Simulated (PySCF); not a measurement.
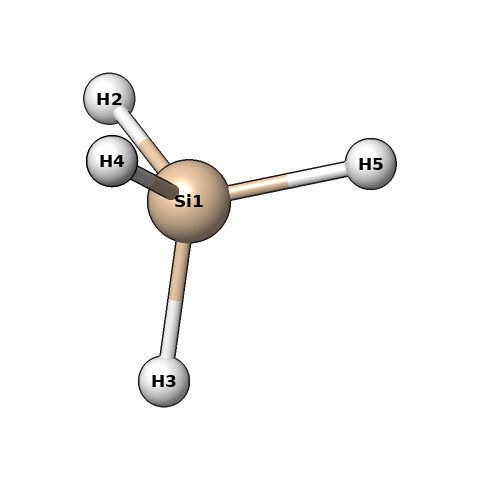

The computed structure is the end point of a PBE0-D4/def2-TZVP optimisation. No frequency run is at hand to confirm it as a minimum.

Which atoms are bonded, and how long are the bonds?

```tsv
bond	length (Å)
Si1–H2	1.485
Si1–H3	1.485
Si1–H4	1.485
Si1–H5	1.485
```

Time and hardware: the PBE0-D4/def2-TZVP relaxation behind this (5 atoms in its input) took 4.6 s of wall time on 4 threads of Arm Neoverse V1. The host was shared with other jobs, which can slow a run.
